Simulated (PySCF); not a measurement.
InO (charge −1)

```xyz
2

In    0.0000    0.0000   -0.2345
O     0.0000    0.0000    1.6845
```

Core potentials replace the inner electrons of In.

All numbers below come from PySCF, PBE0/def2-TZVPPD, non-relativistic Hamiltonian with scalar-relativistic core potentials where named, at a bond length of 1.919 Å.

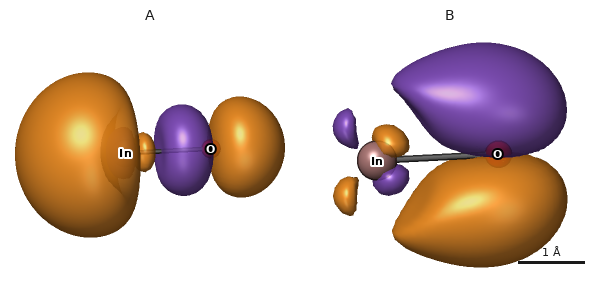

Figure 1. Two frontier orbitals, each drawn at the value that holds 80 % of its norm (orange and purple are the two phases), in no order; of a degenerate pair one member is drawn.

Question: Name the orbitals and rank them from lowest to highest energy.

Answer: Orbital B: π, occupied, −1.00 eV; mainly on O (85 %).
Orbital A: σ, occupied, −0.50 eV; shared between the atoms (In 55 %, O 45 %).

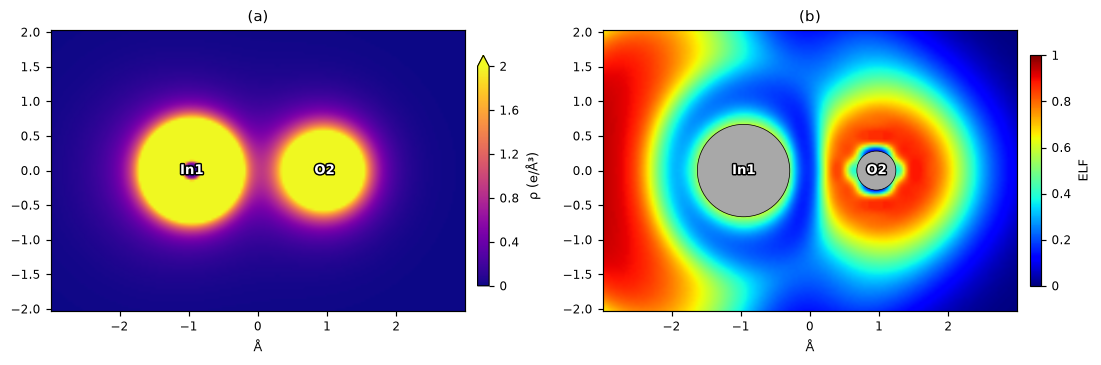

Figure 2. (a) electron density; (b) ELF on a plane that holds the molecular axis. Grey discs cover the atomic cores in the ELF map.

Question: What does the map show?

Answer: Atoms in the plane: In and O. In–O (1.92 Å): the density is about 0.93 e/Å³ at the midpoint; the ELF peaks at about 0.85 in the valence shell of O, 0.6 Å from its nucleus, and drops to about 0.15 between the two atoms. The ELF also peaks beside O2, away from the bonds: lone-pair regions.

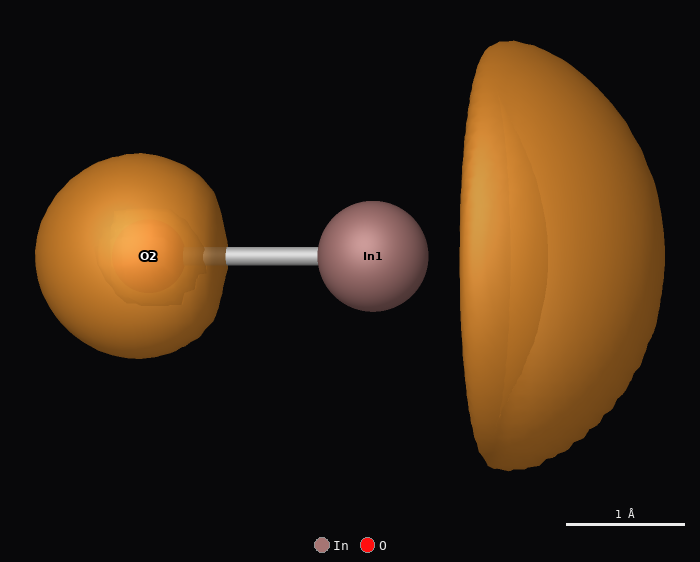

Figure 3. Isosurface of the electron localisation function at 0.75 (orange), seen from one side. Only the valence region is drawn (cores and ρ < 0.01 e/Å³ removed).

Question: Identify the bonds, lone pairs and shells in this picture.

Answer: At this value the surface marks out one lobe on In, pointing away from the bonds (lone pairs) and one region wrapped around O (its valence shell).
